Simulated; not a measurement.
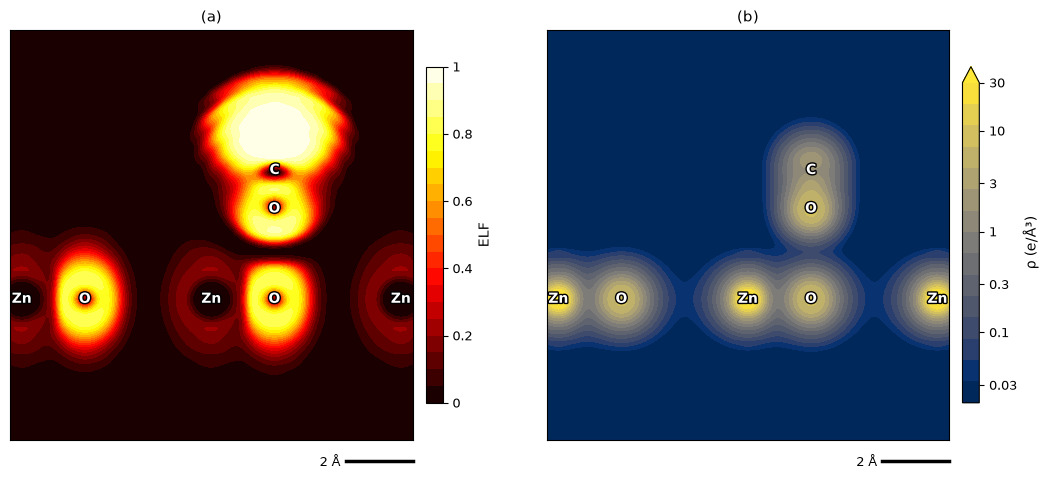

Figure 1: Zn₄CO₅ (slab). (a) ELF; (b) valence electron density on the (110) plane of the calculation cell, a cut from vacuum to vacuum.

Not relaxed (largest force 2.0 eV/Å).

Method: DFT PBE+D3(BJ), scalar-relativistic, plane waves, PAW.

In a PAW calculation such maps are meaningful between the atoms, not at the nuclei.

Read the bonding off the picture.

Answer.
- Atoms in the plane: Zn, O and C.
- C–O (1.15 Å): the density is about 4 e/Å³ at the midpoint; the ELF peaks at about 0.85 between the atoms (inside overlapping PAW spheres, so only a guide); a multiple bond.
- Zn–O (1.89 Å): the density is about 0.73 e/Å³ at the midpoint; the ELF peaks at about 0.80 in the valence shell of O, 0.6 Å from its nucleus, and is about 0.30 at the midpoint (no shared electron pair shows on this line).
- The density dies away to nearly zero in the vacuum.
- The ELF also peaks beside O, away from the bonds: lone-pair regions.

Does the calculation make it a metal, or give it a gap?

Answer. It is gapped, with a Kohn–Sham gap of 1.7 eV on the k-point mesh, an upper bound to the gap of this method.

Time and hardware: the PBE+D3(BJ) single point behind this (10 atoms in its input) took 8.1 s (wall time) on one thread of AMD EPYC 9R45 (Zen 5), with a peak memory of 0.78 GiB. Command: `dft run input.yaml --threads 1 --pin off --max-ram 3072MiB --backend cpu --events-out ev --progress --plain --runs-dir out`. The host was shared with other jobs. The program was a development build.
